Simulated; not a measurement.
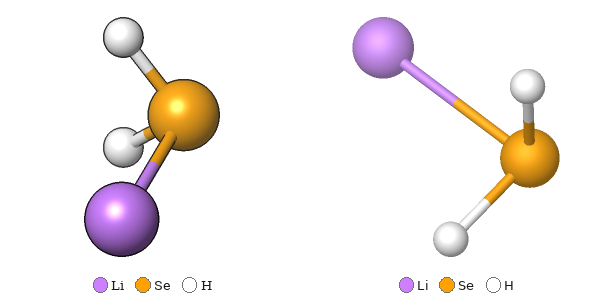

Two views of one molecule.

The species has charge +1 and is a spin singlet. Computed geometry: PBE0-D4/def2-TZVP optimisation.

> Count the atoms of each element.

H2LiSe(+), 4 atoms: 2 hydrogen, 1 lithium and 1 selenium.

> How many atoms are distinct by symmetry?

3: 1 Li, 1 Se, 2 H.

> What is the point group of this geometry?

Cs.

> Count the bonded pairs by element.

2 Se–H, 1 Li–Se. Sticks follow a distance rule.

Time and hardware: the PBE0-D4/def2-TZVP relaxation behind this (4 atoms in its input) took 3.1 s (wall time) on 2 threads of Arm Neoverse V2. The host was shared with other jobs. The program was a development build.
